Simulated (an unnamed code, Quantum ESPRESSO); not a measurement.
# honeycomb GaP, layer by layer, part 4 of 8

What does each added layer of honeycomb GaP bring in screening, and what does it do to the gap?

Quantum ESPRESSO 7.5; plane-wave DFT, LDA, GBRV ultrasoft pseudopotentials; geometry by the unnamed code with PAW datasets.

So far. Step 6 (Potential by pp.x, 1 layer): The slope in the vacuum is 0.100 eV/Å for an applied 0.10 V/Å, as it should be. Step 7 (Bands along a path, 1 layer: no field): Along this path the valence top lies at K and the conduction bottom at Γ.

### 9. Geometry from the unnamed code, 2 layers

Level of this step: plane-wave DFT, PBE-D3(BJ), unnamed-code PAW (unnamed code).

System of this step: honeycomb GaP, 2 layers, AA' stacking. The cell holds 4 atoms: 2 P and 2 Ga. Cell: a = 3.900 Å, b = 3.900 Å, c = 21.100 Å, α = 90.0°, β = 90.0°, γ = 120.0°. It derives from GaP. Vacuum lies along c.

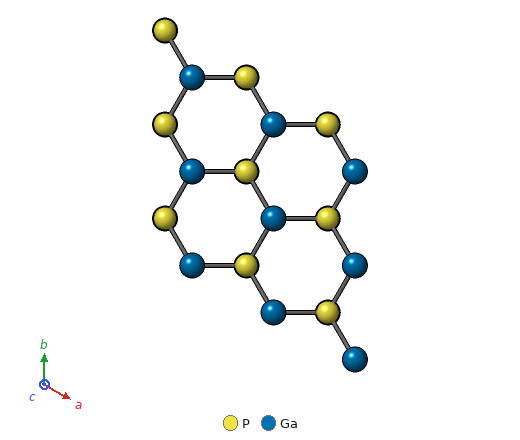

The cell of this step (phosphorus yellow, gallium blue). 3×3×1 cells are drawn.

File input.yaml:

```yaml
crystal:
  lattice:
    - [3.9, 0.0, 0.0]
    - [-1.95, 3.3774990748, 0.0]
    - [0.0, 0.0, 21.1]
  atoms:
    - { symbol: P, position: [0.6666666667, 0.3333333333, 0.4028436019] }
    - { symbol: Ga, position: [0.3333333333, 0.6666666667, 0.4218009479] }
    - { symbol: P, position: [0.3333333333, 0.6666666667, 0.5781990521] }
    - { symbol: Ga, position: [0.6666666667, 0.3333333333, 0.5971563981] }
kpoints:
  mp_grid: { grid: [6, 6, 1] }
hamiltonian:
  xc: pbe
  dispersion: d3bj
scf:
  occupations: { method: fermi_dirac, width: 0.05 }
  convergence: { dr2_threshold: 1.0e-08 }
efield:
  axis: 3
  dipole_correction: true
  ramp_position: 0.97
  ramp_width: 0.04
relax:
  f_tol: 0.01
  cell: { fix: [c, alpha, beta] }
output:
  write_potential: true
  write_density: true
  volumetric_format: npy
```

Command:

```sh
dft run input.yaml --threads 2 --pin off --max-ram 4096MiB --backend cpu --events-out ev --progress --plain --runs-dir out
```

Numbers of over 12 decimals in the logs are rounded to 6 here.

The log of the run:

```text
[...]
Crystal: 4 atoms, lattice volume = 277.934 Å³
Basis set: ecut = 420 eV, 5495 PW (Γ), exchange–correlation on 54×54×288 points (8 copies of the dense FFT grid, shifted against one another)
Bands: 22, of which v1, the nominal top of the filled ones, is band 18 counted from 1 (17 counted from 0)
Symmetry: 6 space group operations
[...]
k-points: 7 of 36 (time reversal used)
[...]
SCF iter   1: F=—  HF=-9078.190924 eV  |F-HF|=—  |Δ(HF+E_count)|=         —  Δρ=2.06e-3  dr2=7.88e-2  ethr=1.77e-3  p=0.091 e·Å  D=5.95e-2 V/Å  ΔV_dip=-1.26 eV  dr2_dipole=2.89e-2  V_vac-E_F(+/−)=3.82/5.08 eV  ⟨swp⟩=8.6  Hψ=967  notcnv=0
[...]
SCF iter  10: F=-9078.172342 eV  HF=-9078.172342 eV  |F-HF|=2.25e-9  |Δ(HF+E_count)|=   6.31e-9  Δρ=4.99e-7  dr2=7.32e-10  ethr=2.78e-11  p=0.144 e·Å  D=9.41e-2 V/Å  ΔV_dip=-1.98 eV  dr2_dipole=1.70e-11  V_vac-E_F(+/−)=3.57/5.56 eV  ⟨swp⟩=9.1  Hψ=1070  notcnv=0
SCF 1 converged in 10 iterations: F = -9078.172342 eV  dr2 = 7.32e-10
[...]
relax step   1: F+E_penalty+E_count = -9078.17234214 eV  Δ(F+E_penalty+E_count) = +0.000e0 eV  max|allowed force component| = 2.083e-1 eV/Å  Δτ_max = 0.0000 Å  P = -0.354 GPa  Ω = 277.934 Å³  fix = [c, alpha, beta]  reactions: c -0.379 GPa  (10 SCF iters, accepted)
Crystal: 4 atoms, lattice volume = 276.191 Å³
Basis set: ecut = 420 eV, 5471 PW (Γ), exchange–correlation on 54×54×288 points (8 copies of the dense FFT grid, shifted against one another)
[...]
SCF iter  10: F=-9078.242468 eV  HF=-9078.242468 eV  |F-HF|=2.95e-9  |Δ(HF+E_count)|=   1.26e-9  Δρ=1.01e-6  dr2=3.12e-9  ethr=2.78e-11  p=0.151 e·Å  D=9.92e-2 V/Å  ΔV_dip=-2.09 eV  dr2_dipole=3.89e-10  V_vac-E_F(+/−)=3.51/5.61 eV  ⟨swp⟩=9.4  Hψ=1128  notcnv=0
SCF 2 converged in 10 iterations: F = -9078.242468 eV  dr2 = 3.12e-9
relax step   2: F+E_penalty+E_count = -9078.24246771 eV  Δ(F+E_penalty+E_count) = -7.013e-2 eV  max|allowed force component| = 2.854e-1 eV/Å  Δτ_max = 0.1927 Å  P = +0.004 GPa  Ω = 276.191 Å³  energy of the carried Pulay correction = +1.232e-4 eV  fix = [c, alpha, beta]  reactions: c -0.257 GPa  (10 SCF iters, accepted)
Crystal: 4 atoms, lattice volume = 278.893 Å³
Basis set: ecut = 420 eV, 5519 PW (Γ), exchange–correlation on 54×54×288 points (8 copies of the dense FFT grid, shifted against one another)
[...]
SCF iter   9: F=-9078.277396 eV  HF=-9078.277396 eV  |F-HF|=1.53e-8  |Δ(HF+E_count)|=   2.15e-7  Δρ=6.90e-7  dr2=1.89e-9  ethr=2.78e-11  p=0.169 e·Å  D=1.10e-1 V/Å  ΔV_dip=-2.31 eV  dr2_dipole=3.74e-11  V_vac-E_F(+/−)=3.55/5.87 eV  ⟨swp⟩=10.1  Hψ=1137  notcnv=0
SCF 3 converged in 9 iterations: F = -9078.277396 eV  dr2 = 1.89e-9
relax step   3: F+E_penalty+E_count = -9078.27739600 eV  Δ(F+E_penalty+E_count) = -3.493e-2 eV  max|allowed force component| = 1.903e-1 eV/Å  Δτ_max = 0.1971 Å  P = -0.039 GPa  Ω = 278.893 Å³  energy of the carried Pulay correction = -6.740e-5 eV  fix = [c, alpha, beta]  reactions: c +0.113 GPa  (9 SCF iters, accepted)
[... from here on, the SCF cycles and remarks between the steps are left out ...]
relax step   4: F+E_penalty+E_count = -9078.26672959 eV  Δ(F+E_penalty+E_count) = +1.067e-2 eV  max|allowed force component| = 2.397e-1 eV/Å  Δτ_max = 0.0936 Å  P = -0.410 GPa  Ω = 279.687 Å³  energy of the carried Pulay correction = -1.231e-4 eV  fix = [c, alpha, beta]  (8 SCF iters, rejected (line search))
relax step   5: F+E_penalty+E_count = -9078.28336974 eV  Δ(F+E_penalty+E_count) = -5.974e-3 eV  max|allowed force component| = 8.863e-2 eV/Å  Δτ_max = 0.0445 Å  P = -0.018 GPa  Ω = 278.100 Å³  energy of the carried Pulay correction = -1.167e-5 eV  fix = [c, alpha, beta]  reactions: c -0.069 GPa  (9 SCF iters, accepted)
relax step   6: F+E_penalty+E_count = -9078.29084631 eV  Δ(F+E_penalty+E_count) = -7.477e-3 eV  max|allowed force component| = 1.250e-1 eV/Å  Δτ_max = 0.0533 Å  P = -0.055 GPa  Ω = 279.170 Å³  energy of the carried Pulay correction = -8.684e-5 eV  fix = [c, alpha, beta]  reactions: c -0.129 GPa  (8 SCF iters, accepted)
relax step   7: F+E_penalty+E_count = -9078.31222985 eV  Δ(F+E_penalty+E_count) = -2.138e-2 eV  max|allowed force component| = 2.536e-1 eV/Å  Δτ_max = 0.0863 Å  P = -0.063 GPa  Ω = 280.418 Å³  energy of the carried Pulay correction = -1.741e-4 eV  fix = [c, alpha, beta]  reactions: c -0.208 GPa  (7 SCF iters, accepted)
relax step   8: F+E_penalty+E_count = -9078.41790591 eV  Δ(F+E_penalty+E_count) = -1.057e-1 eV  max|allowed force component| = 6.137e-1 eV/Å  Δτ_max = 0.1799 Å  P = -0.224 GPa  Ω = 283.075 Å³  energy of the carried Pulay correction = -3.587e-4 eV  fix = [c, alpha, beta]  reactions: c -0.390 GPa  (9 SCF iters, accepted)
relax step   9: F+E_penalty+E_count = -9078.61655445 eV  Δ(F+E_penalty+E_count) = -1.986e-1 eV  max|allowed force component| = 7.359e-1 eV/Å  Δτ_max = 0.1949 Å  P = -0.366 GPa  Ω = 282.056 Å³  energy of the carried Pulay correction = -2.881e-4 eV  fix = [c, alpha, beta]  reactions: c -0.361 GPa  (9 SCF iters, accepted)
relax step  10: F+E_penalty+E_count = -9078.75058758 eV  Δ(F+E_penalty+E_count) = -1.340e-1 eV  max|allowed force component| = 3.626e-1 eV/Å  Δτ_max = 0.1945 Å  P = -0.549 GPa  Ω = 280.289 Å³  energy of the carried Pulay correction = -1.651e-4 eV  fix = [c, alpha, beta]  reactions: c -0.317 GPa  (9 SCF iters, accepted)
relax step  11: F+E_penalty+E_count = -9078.78223206 eV  Δ(F+E_penalty+E_count) = -3.164e-2 eV  max|allowed force component| = 8.829e-2 eV/Å  Δτ_max = 0.0613 Å  P = +0.004 GPa  Ω = 273.103 Å³  energy of the carried Pulay correction = +3.433e-4 eV  fix = [c, alpha, beta]  reactions: c -0.127 GPa  (9 SCF iters, accepted)
relax step  12: F+E_penalty+E_count = -9078.78387844 eV  Δ(F+E_penalty+E_count) = -1.646e-3 eV  max|allowed force component| = 6.124e-3 eV/Å  Δτ_max = 0.0207 Å  P = +0.003 GPa  Ω = 273.680 Å³  energy of the carried Pulay correction = +3.019e-4 eV  fix = [c, alpha, beta]  reactions: c +0.010 GPa  (8 SCF iters, accepted)
[...]
SCF iter   5: F=-9078.783561 eV  HF=-9078.783561 eV  |F-HF|=6.23e-9  |Δ(HF+E_count)|=   7.16e-9  Δρ=5.19e-7  dr2=5.06e-9  ethr=2.78e-11  p=-0.000 e·Å  D=-2.23e-5 V/Å  ΔV_dip=0.00 eV  dr2_dipole=1.53e-9  V_vac-E_F(+/−)=5.28/5.28 eV  ⟨swp⟩=12.3  Hψ=1395  notcnv=0
SCF 13 converged in 5 iterations: F = -9078.783561 eV  dr2 = 5.06e-9
relax step  13: F+E_penalty+E_count = -9078.78356064 eV  Δ(F+E_penalty+E_count) = +3.178e-4 eV  max|allowed force component| = 6.161e-3 eV/Å  Δτ_max = 0.0000 Å  P = +0.003 GPa  Ω = 273.680 Å³  fix = [c, alpha, beta]  reactions: c +0.011 GPa  stress off target by 7.00e-4 GPa on what of the cell is left free  SCF on the basis re-selected at this cell (its energy is not comparable with the rows above)  (5 SCF iters)
[...]
SCF converged after 5 iterations
Free energy (F): -9078.783561 eV
[...]
Internal energy: -9078.783236 eV  (E = F + TS)
E sigma→0 (E₀):  -9078.783398 eV
Entropy (-TS):   -0.000325 eV (-0.081 meV/atom)
Fermi energy:    -1.597744 eV
Dipole field:    D = 0.000023 V/Å  (p = 0.000034 e·Å, saw-weighted, corrected)
Work function:   Φ+ = 5.2815 eV   Φ− = 5.2820 eV
[...]
--- Forces (eV/Å), atoms counted from 1 ---
  atom   1  P      0.00000000     0.00000000    -0.00427589
  atom   2  Ga     0.00000000    -0.00000000    -0.00518118
  atom   3  P      0.00000000    -0.00000000     0.00328008
  atom   4  Ga     0.00000000     0.00000000     0.00615569
  max |Σ_I F_I| component: 2.13e-5 eV/Å
--- Stress (GPa, compression-positive) ---
       -0.000700       0.000000       0.000000
        0.000000      -0.000700       0.000000
        0.000000       0.000000       0.011277
  P = ⅓ Tr σ = 0.0033 GPa (0.033 kbar)
--- Band table (eV; the first three rows and the last of 7) ---
  k-point 0: bands = [... 14 lower, -2.8386, -2.5195, -1.8637, -1.8637, -1.3668, 0.6174, 2.0862, 2.3788]
  k-point 1: bands = [... 14 lower, -3.5949, -3.3636, -2.3980, -2.2612, 0.0260, 1.5168, 2.0925, 2.5000]
  k-point 2: bands = [... 14 lower, -4.7865, -4.1158, -2.8801, -2.3791, -0.3557, 0.7740, 1.7953, 2.4317]
  k-point 6: bands = [... 14 lower, -6.3170, -4.7783, -3.3699, -3.3696, 1.4778, 1.4781, 1.9213, 4.3880]
--- Relaxed structure (12 steps of the walk, 11 accepted, 1 SCFs on fresh bases) ---
[...]
cell:  # Å, volume = 273.6804 Å³
    - [3.870038, 0, 0]
    - [-1.935019, 3.351552, 0]
    - [0, 0, 21.1]
  atoms:
    - { symbol: P, position: [0.666667, 0.333333, 0.419095] }
    - { symbol: Ga, position: [0.333333, 0.666667, 0.453291] }
    - { symbol: P, position: [0.333333, 0.666667, 0.580908] }
    - { symbol: Ga, position: [0.666667, 0.333333, 0.546705] }
```

Run time: 29 s. Hardware: 2 threads of Arm Neoverse V1, shared host; peak memory 0.44 GiB.

The steps of the relaxation:

```tsv
step	energy less that of the first step (eV)	largest force component (eV/Å)	pressure (GPa)	volume (Å³)
1	0.0000	0.2083	-0.35	277.93
2	-0.0701	0.2854	0.00	276.19
3	-0.1051	0.1903	-0.04	278.89
4	-0.0944	0.2397	-0.41	279.69
5	-0.1110	0.0886	-0.02	278.10
6	-0.1185	0.1250	-0.06	279.17
7	-0.1399	0.2536	-0.06	280.42
8	-0.2456	0.6137	-0.22	283.08
9	-0.4442	0.7359	-0.37	282.06
10	-0.5782	0.3626	-0.55	280.29
11	-0.6099	0.0883	0.00	273.10
12	-0.6115	0.0061	0.00	273.68
13*	-0.6112	0.0062	0.00	273.68
```

Relaxation steps marked * repeat the geometry before them on a plane-wave basis chosen anew for their cell, so energy and pressure can jump there. Relaxation step 4 was tried and not accepted.

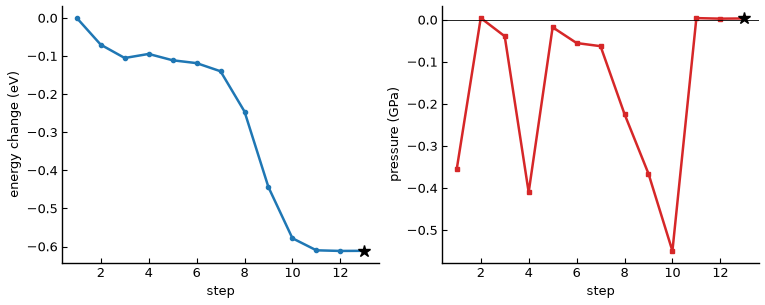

Energy and pressure along the relaxation. Stars mark steps on a basis chosen anew.

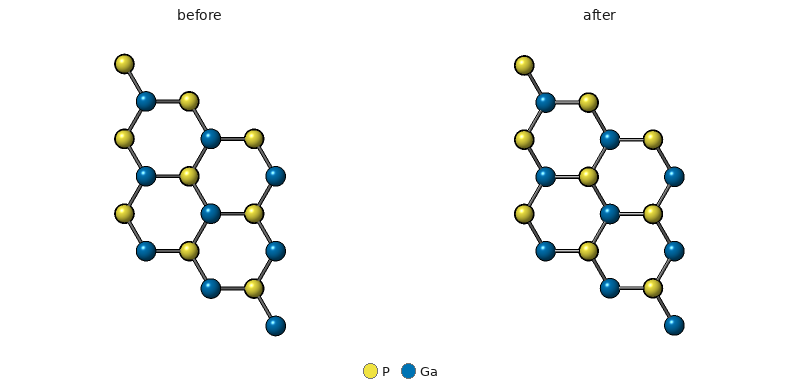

The structure before and after the relaxation, drawn at the same scale.

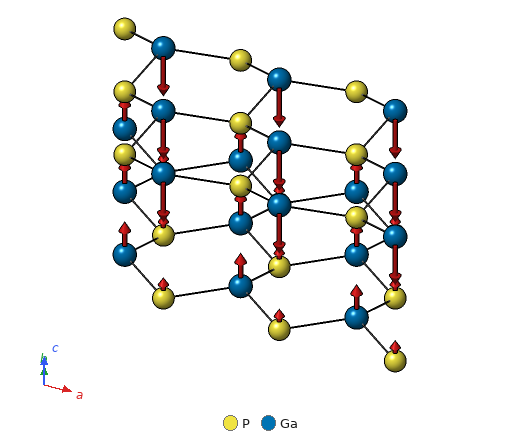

Displacements in the relaxation, exaggerated, measured against the changing cell; the longest in the cell stands for 1.06 Å. 3×3×1 cells are drawn.

```tsv
cell as run	before	after	change
a (Å)	3.900	3.870	-0.8 %
b (Å)	3.900	3.870	-0.8 %
```

The atoms that moved most (Å, along periodic axes as changes of fractional coordinates times the final cell, across vacuum about the mean position):

```tsv
atom	dx	dy	dz	length
Ga4	0.000	0.000	-1.065	1.065
Ga2	0.000	0.000	0.664	0.664
P1	0.000	0.000	0.343	0.343
P3	0.000	0.000	0.057	0.057
```

The relaxed structure:

```xyz
4
Lattice="3.8700 0.0000 0.0000 -1.9350 3.3516 0.0000 0.0000 0.0000 21.1000" Properties=species:S:1:pos:R:3
P     1.9350    1.1172    8.8429
Ga    0.0000    2.2344    9.5644
P     0.0000    2.2344   12.2572
Ga    1.9350    1.1172   11.5355
```

Read from the output:

```
free energy                                                      : -9078.7836 eV
energy at zero smearing                                          : -9078.7834 eV
Fermi energy                                                     : -1.598 eV
gap by band count                                                : 0.4969 eV
dipole along the normal                                          : 3.44e-5 e·Å
vacuum level at the upper face over a Fermi level inside the gap : 5.281 eV
vacuum level at the lower face over a Fermi level inside the gap : 5.282 eV
```

### 10. Self-consistent run, 2 layers: no field

Level of this step: plane-wave DFT, LDA, GBRV ultrasoft pseudopotentials (Quantum ESPRESSO 7.5).

File n2.f0.in:

```
&control
  prefix = 'n2.f0'
  outdir = './out'
  pseudo_dir = './pseudo'
  calculation = 'scf'
  tprnfor = .true.
  tefield = .true.
  dipfield = .true.
/
&system
  ibrav = 0
  nat = 4
  ntyp = 2
  ecutwfc = 40
  ecutrho = 200
  occupations = 'smearing'
  smearing = 'fd'
  degauss = 0.004
  edir = 3
  emaxpos = 0.97
  eopreg = 0.04
  eamp = 0.0
  nbnd = 28
/
&electrons
  conv_thr = 1e-09
  mixing_beta = 0.4
  electron_maxstep = 120
  mixing_mode = 'plain'
/
ATOMIC_SPECIES
  P   30.9738  p_lda_v1.5.uspp.F.UPF
  Ga  69.7230  ga_lda_v1.4.uspp.F.UPF
CELL_PARAMETERS angstrom
  3.87003834685273 0.00000000000000 0.00000000000000
  -1.93501917342637 3.35155152199440 -0.00000000000000
  0.00000000000000 0.00000000000000 21.10000000000000
ATOMIC_POSITIONS crystal
  P   0.666666666667 0.333333333333 0.419095247825
  Ga  0.333333333333 0.666666666667 0.453290890245
  P   0.333333333333 0.666666666667 0.580908449168
  Ga  0.666666666667 0.333333333333 0.546705412763
K_POINTS automatic
  6 6 1 0 0 0
```

Command:

```sh
OMP_NUM_THREADS=1 mpirun -n 2 pw.x -nk 2 -in n2.f0.in > n2.f0.out
```

The log of the run:

```text
[banner, memory and clock lines left out]
Program PWSCF v.7.5 starts
[...]
number of electrons       =        48.00
     number of Kohn-Sham states=           28
     kinetic-energy cutoff     =      40.0000  Ry
     charge density cutoff     =     200.0000  Ry
[...]
number of k points=    20  Fermi-Dirac smearing, width (Ry)=  0.0040
[...]
Dense  grid:    88463 G-vectors     FFT dimensions: (  36,  36, 180)
[...]
negative rho (up, down):  2.862E-03 0.000E+00
[...]
Starting wfcs are   32 randomized atomic wfcs
[...]
negative rho (up, down):  1.495E-03 0.000E+00
[...]
estimated scf accuracy    <      12.90792802 Ry
[...]
negative rho (up, down):  1.157E-03 0.000E+00
[...]
estimated scf accuracy    <       3.03011432 Ry
[...]
negative rho (up, down):  8.775E-04 0.000E+00
[...]
estimated scf accuracy    <       0.22873682 Ry
[...]
negative rho (up, down):  7.494E-04 0.000E+00
[...]
estimated scf accuracy    <       0.03608429 Ry
[...]
negative rho (up, down):  6.469E-04 0.000E+00
[...]
estimated scf accuracy    <       0.00924277 Ry
[...]
negative rho (up, down):  5.853E-04 0.000E+00
[...]
estimated scf accuracy    <       0.00869945 Ry
[...]
negative rho (up, down):  5.482E-04 0.000E+00
[...]
estimated scf accuracy    <       0.00114216 Ry
[...]
negative rho (up, down):  5.296E-04 0.000E+00
[...]
estimated scf accuracy    <       0.00003494 Ry
[...]
negative rho (up, down):  5.171E-04 0.000E+00
[...]
estimated scf accuracy    <       0.00000278 Ry
[...]
negative rho (up, down):  5.095E-04 0.000E+00
[...]
estimated scf accuracy    <       0.00000019 Ry
[...]
negative rho (up, down):  5.050E-04 0.000E+00
[...]
estimated scf accuracy    <       0.00000001 Ry
[...]
negative rho (up, down):  5.022E-04 0.000E+00
[...]
Total length         38.2783 bohr
[...]
estimated scf accuracy    <          7.3E-09 Ry
[...]
negative rho (up, down):  4.980E-04 0.000E+00
[...]
Computed dipole along edir(3) :
        Dipole               -0.0000 Ry au,         -0.0001 Debye
        Dipole field         -0.0000 Ry au,
        Potential amp.        0.0000 Ry
        Total length         38.2783 bohr
[...]
the Fermi energy is    -1.7026 ev
!    total energy              =    -861.07731889 Ry
     estimated scf accuracy    <          5.8E-10 Ry
     smearing contrib. (-TS)   =      -0.00013897 Ry
     internal energy E=F+TS    =    -861.07717991 Ry
[...]
one-electron contribution =   -3373.93985662 Ry
     hartree contribution      =    1686.58343650 Ry
     xc contribution           =    -107.25858261 Ry
     ewald contribution        =     933.53782281 Ry
     electric field correction =       0.00000000 Ry
     convergence has been achieved in  13 iterations
     negative rho (up, down):  4.980E-04 0.000E+00
[...]
Total force =     0.015038     Total SCF correction =     0.000111
[...]
```

This step gave:

| Quantity | Value |
| --- | --- |
| free energy | -11715.5538 eV |
| energy at zero smearing | -11715.5528 eV |
| Fermi energy | -1.703 eV |
| dipole along the normal | -2.08e-5 e·Å |
| valence top, on the run's zero | -1.875 eV |
| conduction bottom, on the run's zero | -1.571 eV |
| gap by band count | 0.3040 eV |

### 11. Electrostatic potential, 2 layers

File n2.f0.pot.in:

```
&inputpp
  prefix = 'n2.f0'
  outdir = './out'
  filplot = 'n2.f0.pot.dat'
  plot_num = 11
/
```

Command:

```sh
OMP_NUM_THREADS=1 mpirun -n 2 pp.x -in n2.f0.pot.in > n2.f0.pot.out
```

Read from the output:

```
slope of the potential above                                          : 3.64e-5 eV/Å
upper vacuum line continued to the top atoms, over the valence top    : 5.736 eV
slope of the potential below                                          : -3.09e-5 eV/Å
lower vacuum line continued to the bottom atoms, over the valence top : 5.735 eV
vacuum level at the upper face over the valence top of the mesh       : 5.736 eV
vacuum level at the lower face over the valence top of the mesh       : 5.736 eV
```

### 12. Self-consistent run, 2 layers: field 0.1 V/Å

n2.f1.in is the input of step 10 with these lines changed:

```diff
@@ -1,3 +1,3 @@
 &control
-  prefix = 'n2.f0'
+  prefix = 'n2.f1'
   outdir = './out'
@@ -21,3 +21,3 @@
   eopreg = 0.04
-  eamp = 0.0
+  eamp = 0.00194469
   nbnd = 28
@@ -29,2 +29,3 @@
   mixing_mode = 'plain'
+  startingpot = 'file'
 /
```

Command:

```sh
cp -r out/n2.f0.save out/n2.f1.save
OMP_NUM_THREADS=1 mpirun -n 2 pw.x -nk 2 -in n2.f1.in > n2.f1.out
```

The log of the run:

```text
[banner, memory and clock lines left out]
Program PWSCF v.7.5 starts
[...]
number of electrons       =        48.00
     number of Kohn-Sham states=           28
     kinetic-energy cutoff     =      40.0000  Ry
     charge density cutoff     =     200.0000  Ry
[...]
number of k points=    20  Fermi-Dirac smearing, width (Ry)=  0.0040
[...]
Dense  grid:    88463 G-vectors     FFT dimensions: (  36,  36, 180)
[...]
The initial density is read from file :
[...]
negative rho (up, down):  4.980E-04 0.000E+00
[...]
Starting wfcs are   32 randomized atomic wfcs
[...]
negative rho (up, down):  4.971E-04 0.000E+00
[...]
estimated scf accuracy    <       0.01259762 Ry
[...]
negative rho (up, down):  4.970E-04 0.000E+00
[...]
estimated scf accuracy    <       0.12874367 Ry
[...]
negative rho (up, down):  4.970E-04 0.000E+00
[...]
estimated scf accuracy    <       0.00001954 Ry
[...]
negative rho (up, down):  4.973E-04 0.000E+00
[...]
estimated scf accuracy    <       0.00000738 Ry
[...]
negative rho (up, down):  4.976E-04 0.000E+00
[...]
estimated scf accuracy    <       0.00000023 Ry
[...]
negative rho (up, down):  4.977E-04 0.000E+00
[...]
estimated scf accuracy    <       0.00000014 Ry
[...]
negative rho (up, down):  4.977E-04 0.000E+00
[...]
estimated scf accuracy    <          6.3E-09 Ry
[...]
negative rho (up, down):  4.977E-04 0.000E+00
[...]
estimated scf accuracy    <          1.8E-09 Ry
[...]
negative rho (up, down):  4.977E-04 0.000E+00
[...]
Computed dipole along edir(3) :
        Dipole                0.0775 Ry au,          0.1969 Debye
        Dipole field          0.0005 Ry au,
        E field amplitude [Ha a.u.]:  1.9447E-03
        Potential amp.        0.1085 Ry
        Total length         38.2783 bohr
[...]
the Fermi energy is    -1.6878 ev
!    total energy              =    -861.07746935 Ry
     estimated scf accuracy    <          1.2E-10 Ry
     smearing contrib. (-TS)   =      -0.00013903 Ry
     internal energy E=F+TS    =    -861.07733032 Ry
[...]
one-electron contribution =   -3373.93818660 Ry
     hartree contribution      =    1686.58188938 Ry
     xc contribution           =    -107.25859546 Ry
     ewald contribution        =     933.53782281 Ry
     electric field correction =      -0.00026045 Ry
     convergence has been achieved in   9 iterations
     negative rho (up, down):  4.977E-04 0.000E+00
[...]
Total force =     0.015085     Total SCF correction =     0.000084
[...]
```

This step gave:

```
free energy                          : -11715.5558 eV
energy at zero smearing              : -11715.5549 eV
Fermi energy                         : -1.688 eV
dipole along the normal              : 0.04099 e·Å
valence top, on the run's zero       : -1.860 eV
conduction bottom, on the run's zero : -1.556 eV
gap by band count                    : 0.3039 eV
```

### 13. Potential by pp.x, 2 layers

File n2.f1.pot.in:

```
&inputpp
  prefix = 'n2.f1'
  outdir = './out'
  filplot = 'n2.f1.pot.dat'
  plot_num = 11
/
```

Command:

```sh
OMP_NUM_THREADS=1 mpirun -n 2 pp.x -in n2.f1.pot.in > n2.f1.pot.out
```

This step gave:

```
slope of the potential above                                          : 0.1000 eV/Å
upper vacuum line continued to the top atoms, over the valence top    : 5.621 eV
slope of the potential below                                          : 0.09996 eV/Å
lower vacuum line continued to the bottom atoms, over the valence top : 5.852 eV
```

The slope in the vacuum is 0.100 eV/Å for an applied 0.10 V/Å, as it should be.

[end of part 4 of 8]

[Logs are printed without paths, hosts, clocks, repeated set-up lines and the standing remarks that a program may print on its own settings, such as how far it seeks lower states.]

[Hosts, paths, dates, database ids (printed as entryN), source tags and the programs' standing remarks are cut or masked in the printed files.]

[Maps of the electrostatic potential energy from the unnamed code leave out the sawtooth potential of an applied field or a dipole correction, so their vacuum need not be flat; planar profiles and work functions include it.]
